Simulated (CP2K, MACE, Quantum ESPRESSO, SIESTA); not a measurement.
**How strongly do the parts of MoS2 on W(110) (39 atoms) bind? Programs compared**

Aim: the interaction energy between the parts of MoS2 on W(110) (39 atoms) at a plane-wave level, and what other programs and methods make of it.

The results are calculated values.

## (1) The cell

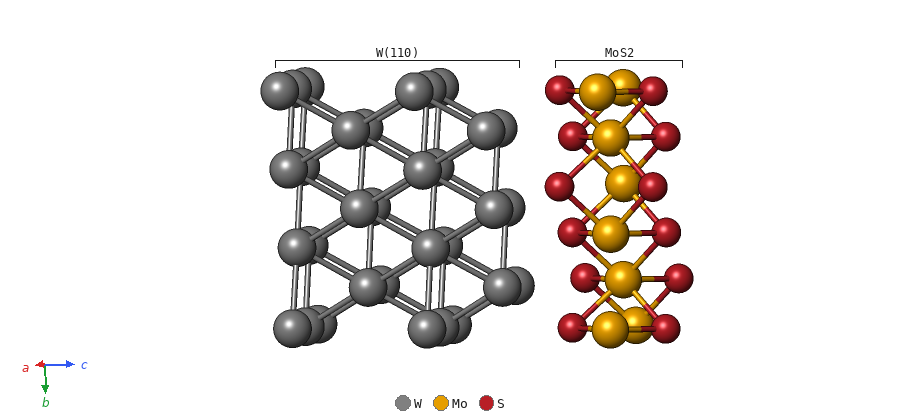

The cell (tungsten grey, molybdenum orange, sulfur red). Some periodic images of atoms are drawn too.

The cell holds 39 atoms (24 W, 5 Mo and 10 S), with edges of 5.51, 8.41 and 27.24 Å. Recipe: 1 layer(s) of MoS2 at its own lattice constant on a slab of W(110) strained in the plane by up to 1.9 % to a common cell of 44 Å^2; gaps of 2.35 Å as starting values, 15 Å of vacuum, lowest layers held; not relaxed, displaced by a Gaussian of 0.01 Å. Lattice constants are starting values near those of PBE. Regions: W(110), 24 atoms; MoS2, 15 atoms.

## (2) The reference input

Quantum ESPRESSO 7.5: Kohn-Sham DFT, PBE+D3(BJ), SSSP efficiency 1.3.0 pseudopotentials, plane waves. Its input, pw.in, for the unchanged cell:

```
&control
  calculation = 'scf'
  pseudo_dir = './pseudo'
  outdir = './tmp'
  disk_io = 'none'
  tprnfor = .true.
/
&system
  ibrav = 0
  nat = 39
  ntyp = 3
  ecutwfc = 45
  ecutrho = 360
  nosym = .true.
  occupations = 'smearing'
  smearing = 'fd'
  degauss = 0.003675
  vdw_corr = 'dft-d3'
  dftd3_version = 4
  dftd3_threebody = .false.
/
&electrons
  conv_thr = 2.0e-07
  electron_maxstep = 100
  mixing_beta = 0.2
  mixing_mode = 'local-TF'
  diagonalization = 'david'
/
ATOMIC_SPECIES
W 183.840 W.upf
Mo 95.950 Mo.upf
S 32.060 S.upf
CELL_PARAMETERS angstrom
5.50792 -0.00000 0.00000
-2.75396 7.95000 0.00000
0.00000 0.00000 27.23641
ATOMIC_POSITIONS crystal
W 0.16923 0.66590 0.27517
W 0.24860 0.50109 0.35721
W 0.16936 0.66571 0.44086
W 0.25047 0.50184 0.52268
[... 33 atom lines left out ...]
S 0.66777 0.00106 0.72432
S 0.66648 0.99835 0.60970
K_POINTS automatic
2 1 1 0 0 0
```

```console
$ OMP_NUM_THREADS=1 mpirun -np 4 pw.x -in pw.in > output.txt
```

Elapsed: 19 min, on 4 MPI ranks of Arm Neoverse V2, shared host; peak memory 7.8 GiB.

It converged with an r.m.s. force component of 0.54 eV/Å.

## (3) Programs and settings

Every level solves the same cells as single points, and levels with atom-centred bases add cells with ghost atoms. CPU time is summed over a level's finished runs, on a host shared with the other runs, so it is rough; the force column is the median over cells of the r.m.s. difference of force components from the reference.

| level | basis or training data | k-points | runs finished | CPU time | peak memory (GiB) | force difference (meV/Å) |
| --- | --- | --- | --- | --- | --- | --- |
| QE, PBE+D3(BJ) | plane waves, SSSP efficiency, 45/360 Ry | 2×1×1 | 7 of 7 | 7.6 h | 8.0 | reference |
| CP2K double zeta, PBE+D3(BJ) | DZVP-UZH, GTH-PBE potentials, 600 Ry | 2×1×1 | 9 of 9 | - | - | 73 |
| MACE MP-0b3 medium | trained on PBE(+U) plane-wave data | - | 7 of 7 | - | - | 345 |
| MACE MPA-0 medium | trained on PBE(+U) plane-wave data | - | 7 of 7 | - | - | 279 |

The reference's own r.m.s. force component runs from 173 to 1120 meV/Å over these cells.

## (4) Interaction energy

Whole cell less its two parts, each frozen at its place in the whole and solved in the same cell at the same level, so that each level's energy zero cancels. The face is 43.79 Å²; the nearest atoms of the two parts stand 2.35 Å apart. Counterpoise: each part solved again with the other's basis functions left in place, without its atoms.

```tsv
level	interaction (eV)	per area (meV/Å²)	with counterpoise (meV/Å²)	pairwise dispersion term (meV/Å²)	the rest (meV/Å²)	net force on the upper part, outwards (eV/Å)
QE, PBE+D3(BJ)	-5.433	-124.1	-	-75.0	-49.0	-0.90
CP2K double zeta, PBE+D3(BJ)	-5.418	-123.7	-119.2	-74.6	-49.2	-0.83
MACE MP-0b3 medium	-4.405	-100.6	-	-	-	-3.85
MACE MPA-0 medium	-2.132	-48.7	-	-	-	-0.90
```

The rest is the uncorrected interaction less the dispersion term. Worked for the reference: -64589.3821 eV for the whole, less -51957.4097 and -12626.5391 eV for the parts, leaves -5.4333 eV; over 43.79 Å² that is -124.1 meV/Å², or -1.99 J/m².

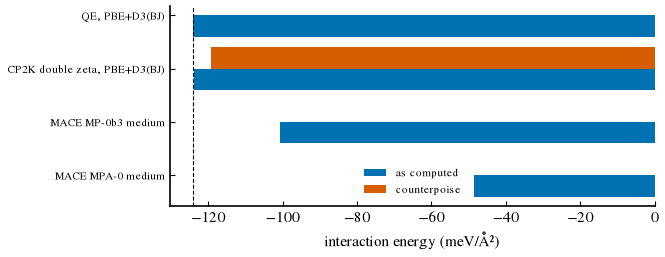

Interaction energy per area by level; the dashed line is the plane-wave reference.

## (5) Moving the upper part

The upper part is moved rigidly along the normal; energies are in meV/Å², less that of the unmoved cell at the same level, with no counterpoise.

```tsv
level	-0.3 Å	+0.4 Å	+1.2 Å	+3 Å
QE, PBE+D3(BJ)	25.81	25.05	74.56	109.91
CP2K double zeta, PBE+D3(BJ)	25.82	24.06	72.57	109.65
MACE MP-0b3 medium	11.21	57.11	119.58	101.25
MACE MPA-0 medium	11.86	6.06	37.36	50.56
```

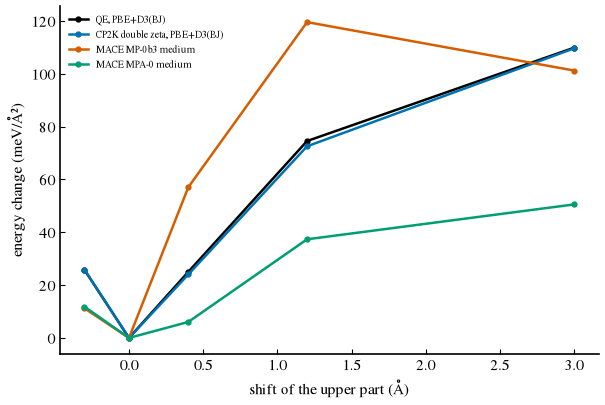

Energy against the shift of the upper part.

## (6) What came out

With plane waves (PBE+D3(BJ)) the parts bind by 124.1 meV/Å² at this geometry: the dispersion term gives -75.0 and the rest -49.0 meV/Å². The reference's net force on the upper part is 0.90 eV/Å towards the lower one, so its minimum lies at another spacing. CP2K double zeta, PBE+D3(BJ) gives -123.7 meV/Å²; counterpoise takes 4.5 off the binding and leaves -119.2, farther from the reference.

CP2K double zeta, PBE+D3(BJ) shares the reference's dispersion term within 1 meV/Å², so agreement with it tests only the rest. The learned potentials give -100.6 (MACE MP-0b3 medium) and -48.7 (MACE MPA-0 medium) meV/Å². They carry no dispersion term, so the fair yardstick is the reference without it, -49.0 meV/Å². MACE MP-0b3 medium lies over 10 meV/Å² from it. Among the positions run, the reference is lowest at the unmoved cell, and so are the 3 other levels that ran the same positions.

**Limits.** The parts are frozen, so their deformation isn't counted. Without counterpoise, atom-centred bases tend to overbind, since each part borrows the other's functions; counterpoise can overcorrect a small basis. The parts also feel their periodic images across the vacuum, and no dipole correction is made. No level relaxed the geometry, so these aren't equilibrium binding energies. The cell is under 6 Å thick along one periodic direction, so every atom has periodic images of itself close by, which move with it. Spin–orbit coupling is left out, which matters for the levels of the heavy elements. The reference isn't exact: its cutoffs and mesh weren't converged further here. The learned potentials mimic data converged in k, so the sampling error of the reference's coarse mesh counts against them here, while programs on the same mesh share it. The reference has no spin polarisation, so local moments can't form. Where levels are smeared, the DFT runs use Fermi–Dirac occupations at 580 K (0.05 eV), and energies are free energies.

[Logs are printed without paths, hosts, clocks, repeated set-up lines and the standing remarks that a program may print on its own settings, such as how far it seeks lower states.]

[Hosts, paths, dates, database ids (printed as entryN), source tags and the programs' standing remarks are cut or masked in the printed files.]
